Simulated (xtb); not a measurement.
Energy and gradient calculation of C₃H₄FSn

The run: energy and gradient calculation of C₃H₄FSn, multiplicity 2, SMILES C#[C][Sn]([CH3])[F]. Method and program: GFN-FF (xtb 6.7.1).

The geometry was optimised with GFN2-xTB.

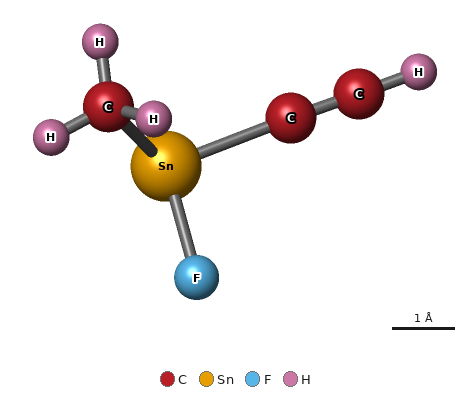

**Figure 1.** The input geometry (ball-and-stick view, seen at a tilt). Sticks mark near contacts. Bond lengths as drawn: C–C 1.21 Å, C–H 1.06 to 1.08 Å, C–Sn 2.22 to 2.36 Å and F–Sn 2.06 Å.

## The input (input.xyz)
```
9

C     -2.50038     0.22424     1.53031
C     -1.66954     0.38957     0.67122
Sn    -0.21449     0.78419    -0.95226
C      1.53373    -0.80754    -0.89526
F      0.81684     2.34512    -0.07905
H     -3.18775     0.04944     2.31243
H      1.89484    -0.73827     0.12254
H      1.12532    -1.78497    -1.11636
H      2.29003    -0.50807    -1.61067
```

## File .CHRG
```
0
```

## File .UHF
```
1
```

Hardware: 1 thread of Intel Xeon (Granite Rapids), 128 GiB of memory available, shared host.

Command:
```bash
xtb --grad --gfnff -- input.xyz | tee input.out
```

## What the program printed
```
* xtb version 6.7.1
   ID    Z sym.   atoms
    1    6 C      1, 2, 4
    2   50 Sn     3
    3    9 F      5
    4    1 H      6-9

           -------------------------------------------------
          |                Calculation Setup                |
           -------------------------------------------------

          program call               : xtb --grad --gfnff -- input.xyz
          coordinate file            : input.xyz
          omp threads                :                     1

          charge from .CHRG file: 0

          ==================== Thresholds ====================
          CN  :   150.00000
          rep :   500.00000
          disp:  2500.00000
          HB1 :   250.00000
          HB2 :   450.00000

          Pauling EN used:
          Z : 1  EN :  2.20
          Z : 6  EN :  2.55
          Z : 9  EN :  3.98
          Z :50  EN :  1.96
          electric field strengths (au): 0.000

           -------------------------------------------------
          |           Force Field Initialization            |
           -------------------------------------------------

          distances ...
          ----------------------------------------
          generating topology and atomic info file ...
          pair mat ...
          computing topology distances matrix with Floyd-Warshall algo ...
          making topology EEQ charges ...
          #fragments for EEQ constrain: 1
          ----------------------------------------
          generating topology and atomic info file ...
          pair mat ...
          computing topology distances matrix with Floyd-Warshall algo ...
          making topology EEQ charges ...
          #fragments for EEQ constrain: 1
          rings ...
          # BATM   28
          # H in HB   1

  atom   neighbors  erfCN metchar sp-hybrid imet pi  qest     coordinates
    1  C       2    1.92   0.00         1    0    1  -0.041   -4.725033    0.423752    2.891867
    2  C       2    1.90   0.00         1    0    1  -0.049   -3.154973    0.736181    1.268422
    3  Sn      3    2.66   0.08         3    0    0   0.337   -0.405327    1.481904   -1.799511
    4  C       4    3.42   0.00         3    0    0  -0.093    2.898330   -1.526029   -1.691796
    5  F       1    0.96   0.00         0    0    0  -0.357    1.543604    4.431635   -0.149383
    6  H       1    0.98   0.00         0    0    0   0.059   -6.023974    0.093428    4.369859
    7  H       1    0.97   0.00         0    0    0   0.048    3.580729   -1.395128    0.231567
    8  H       1    0.97   0.00         0    0    0   0.048    2.126547   -3.373104   -2.109615
    9  H       1    0.97   0.00         0    0    0   0.048    4.327530   -0.960113   -3.043725

          #atoms :   9
          #bonds :   8
          #angl  :   11
          #tors  :   6
          #nmol  :   1
          #optfrag :   1
           -------------------------------------------------
          |                   G F N - F F                   |
          |          A general generic force-field          |
          |                  Version 1.0.3                  |
           -------------------------------------------------
          Number of HB bonds (bound hydrogen)     12
          Number of HB bonds (unbound hydrogen)   6
          Number of XB bonds                      0

 E+G (total)                   0 d,  0 h,  0 min,  0.000 sec
 distance/D3 list               ...        0 min,  0.000 sec (  0.910%)
 non bonded repulsion           ...        0 min,  0.000 sec ( 16.613%)
 dCN                            ...        0 min,  0.000 sec (  4.638%)
 EEQ energy and q               ...        0 min,  0.000 sec ( 12.893%)
 D3                             ...        0 min,  0.000 sec ( 15.938%)
 EEQ gradient                   ...        0 min,  0.000 sec (  2.548%)
 bonds                          ...        0 min,  0.000 sec (  7.284%)
 bend and torsion               ...        0 min,  0.000 sec ( 14.456%)
 bonded ATM                     ...        0 min,  0.000 sec (  5.247%)
 HB/XB (incl list setup)        ...        0 min,  0.000 sec ( 15.628%)

         :::::::::::::::::::::::::::::::::::::::::::::::::::::
         ::                     SUMMARY                     ::
         :::::::::::::::::::::::::::::::::::::::::::::::::::::
         :: total energy              -1.356529834220 Eh    ::
         :: gradient norm              0.094199878317 Eh/a0 ::
         ::.................................................::
         :: bond energy               -1.375289151003 Eh    ::
         :: angle energy               0.002747996165 Eh    ::
         :: torsion energy             0.000028041331 Eh    ::
         :: repulsion energy           0.065695765070 Eh    ::
         :: electrostat energy        -0.046260276859 Eh    ::
         :: dispersion energy         -0.003654702350 Eh    ::
         :: HB energy                  0.000000000000 Eh    ::
         :: XB energy                  0.000000000000 Eh    ::
         :: bonded atm energy          0.000202493426 Eh    ::
         :: external energy            0.000000000000 Eh    ::
         :: add. restraining           0.000000000000 Eh    ::
         :: total charge              -0.000000000000 e     ::
         :::::::::::::::::::::::::::::::::::::::::::::::::::::

           -------------------------------------------------
          |                Property Printout                |
           -------------------------------------------------

molecular dipole:
                 x           y           z       tot (Debye)
 q only:       -0.430      -1.096      -0.540       3.291

           -------------------------------------------------
          | TOTAL ENERGY               -1.356529834220 Eh   |
          | GRADIENT NORM               0.094199878317 Eh/α |
           -------------------------------------------------
########################################################################
[WARNING] Runtime exception occurred
-1- gfnff_setup: Could not read topology file.
########################################################################

------------------------------------------------------------------------
------------------------------------------------------------------------
 total:
 *  cpu-time:     0 d,  0 h,  0 min,  0.005 sec
 * ratio c/w:     0.999 speedup
 SCF:
 *  cpu-time:     0 d,  0 h,  0 min,  0.001 sec
 * ratio c/w:     0.992 speedup
```

## Standard error
```
normal termination of xtb
```

## Key numbers

| quantity | value |
| --- | --- |
| outcome | converged |
| total energy | −1.356530 hartree |
| dispersion energy | −0.003655 hartree |
| largest force | 2.596 eV/Å |
| dipole moment | 3.29 D |
| peak memory | 0.07 GiB |
